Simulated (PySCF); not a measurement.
SI (doublet)

```xyz
2

S     0.0000    0.0000   -1.8459
I     0.0000    0.0000    0.4651
```

Method: PBE0/x2c-TZVPPall, spin-free X2C-1e, Gaussian nucleus, at a bond length of 2.311 Å in PySCF.

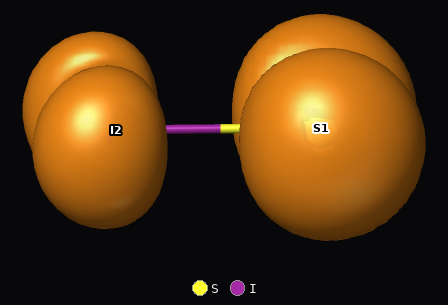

Figure 1. Isosurfaces of the spin density (α minus β) at +0.02 (orange) and −0.02 e/Å³ (purple), seen from one side.

### Which atoms carry the spin?

The unpaired spin (1 electron) lies mostly on S1 (about 0.8) and I2 (about 0.2), in electrons by Hirshfeld's partition.

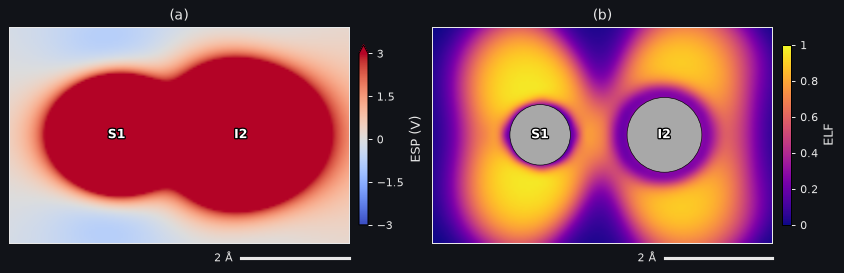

Figure 2. (a) electrostatic potential; (b) ELF on a plane that holds the molecular axis. Grey discs cover the atomic cores in the ELF map.

### What does the map show?

- The plane passes through S and I nuclei.
- S–I (2.31 Å): the ELF peaks at about 0.75 between the atoms, as expected for a covalent bond.
- The ELF also peaks beside I2 and S1, away from the bonds: non-bonding electrons, paired or unpaired.
- In this plane, outside the dense part of the molecule, the potential is most negative (−0.8 V) near S1.

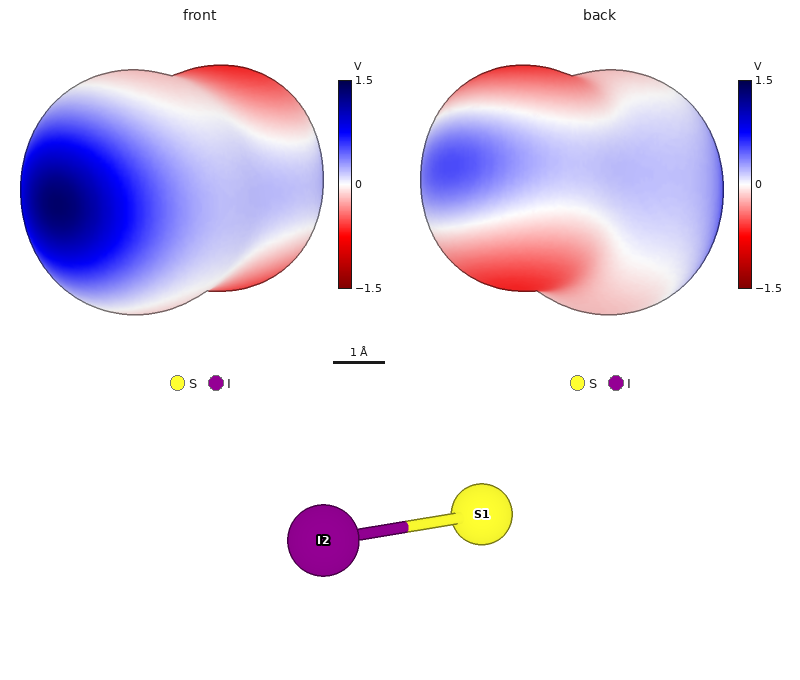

Figure 3. The electrostatic potential painted on the density surface at 0.001 e/bohr³, seen from the front and from behind; the colour scale runs from red (negative) to blue (positive). The bare structure is drawn below in the same view.

### Where is the surface potential most negative and most positive?

The most negative region (about −0.6 V, or −14 kcal/mol for a unit charge) lies over S1, the most positive (about +1.3 V, or +30 kcal/mol for a unit charge) over I2. I2 shows a σ-hole: about +1.3 V, or +30 kcal/mol for a unit charge at the tip opposite its bond, against about 0.0 V on its flanks.
